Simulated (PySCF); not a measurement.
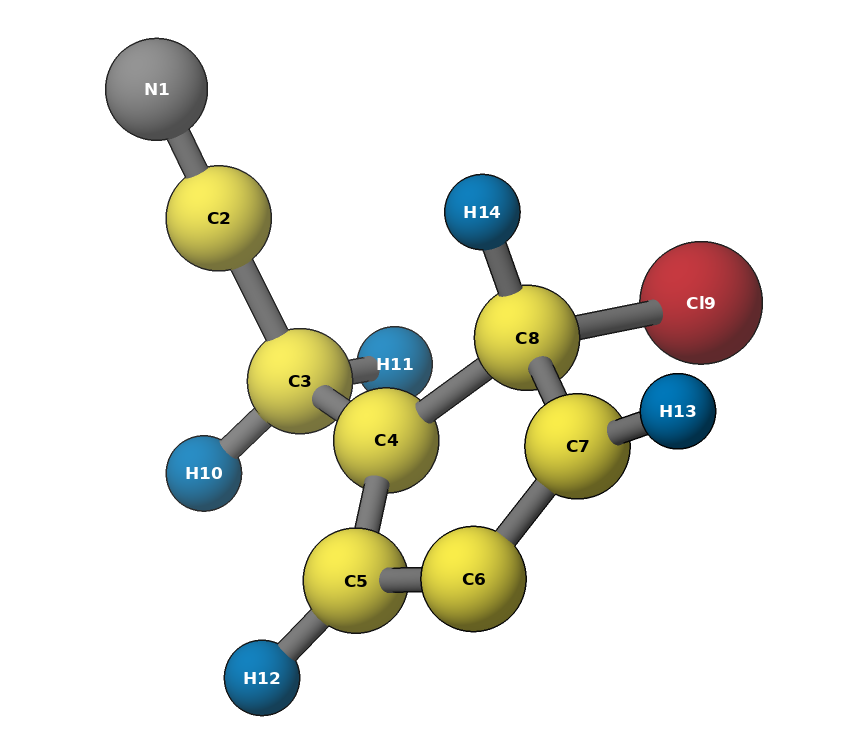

Charge 0, doublet. The geometry was computed by an optimisation with GFN2-xTB. No frequency run is at hand to confirm it as a minimum. Method: UKS B3LYP, pcH-1 on C Cl H N, non-relativistic (PySCF 2.14.0). Fermi-contact and spin-dipolar terms alone, no spin-orbit part.

### Which nucleus has the largest dipolar (anisotropic) hyperfine coupling?

13C at C6: principal values −79.6, −57.9, 137.5 MHz.

List the isotropic and dipolar parts for the nuclei with the largest dipolar parts, one of each equivalent set.

```csv
atom,isotope,a_iso (MHz),dipolar part (MHz)
C6,13C,449.6,"−79.6, −57.9, 137.5"
C7,13C,19.8,"−23.9, 2.0, 21.8"
C5,13C,44.4,"−11.0, −4.4, 15.4"
C8,13C,78.4,"−6.8, −5.7, 12.5"
H12,1H,12.3,"−6.6, −5.2, 11.9"
H13,1H,38.2,"−6.3, −4.8, 11.1"
Cl9,35Cl,−0.5,"−3.6, −1.7, 5.4"
H14,1H,0.1,"−3.4, −1.9, 5.3"
```

The PySCF run behind this (14 atoms in its input) took 1.9 min of wall time on one thread of Arm Neoverse V2, with a peak memory of 0.97 GiB. The host was shared, so the time is rough.
